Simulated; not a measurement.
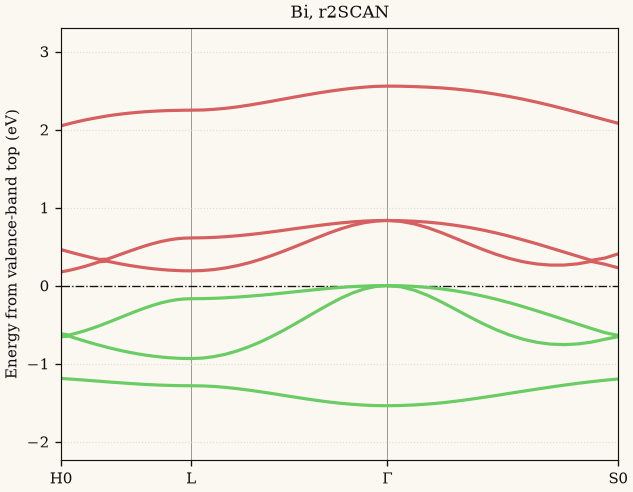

Band structure. Energies are counted from the top of the valence band.

Calculation on Bi, space group R-3m (No. 166), 2 atoms in the cell, a structure borrowed from another compound.

Computed with an electronic-structure code: DFT with r2SCAN, PAW plane waves, no spin polarisation, 7×7×5 k mesh, Gaussian smearing of 0.057 eV.

### Read off the fundamental gap and say whether it is direct.

A semiconductor. The gap along this path is 0.18 eV and indirect, from the valence-band top at Γ to the conduction-band bottom at H0; the smallest direct gap is 0.36 eV, at L. Points of the k mesh off the path narrow it to 0.06 eV.

### What are the direct gaps at S0, H0 and Γ?

The direct gaps are 0.87 eV at S0, 0.79 eV at H0 and 0.83 eV at Γ.

### How many bands meet at the valence-band top?

Two bands meet at the valence-band top at Γ: it is doubly degenerate (spin aside).

### How much do the top valence band and the lowest conduction band disperse along the path?

The top valence band spans 0.6 eV and the lowest conduction band 0.7 eV.

The structure was built from a prototype or by substitution, so it need not be a known phase. The atoms aren't at rest in this cell (largest force 3.2 eV/Å), so the relaxed material can differ. Spin-orbit coupling is left out, which matters for Bi.

Time and hardware: the run behind this (2 atoms in its input) needed 73 s on one thread (processor not recorded). The program was a development build.
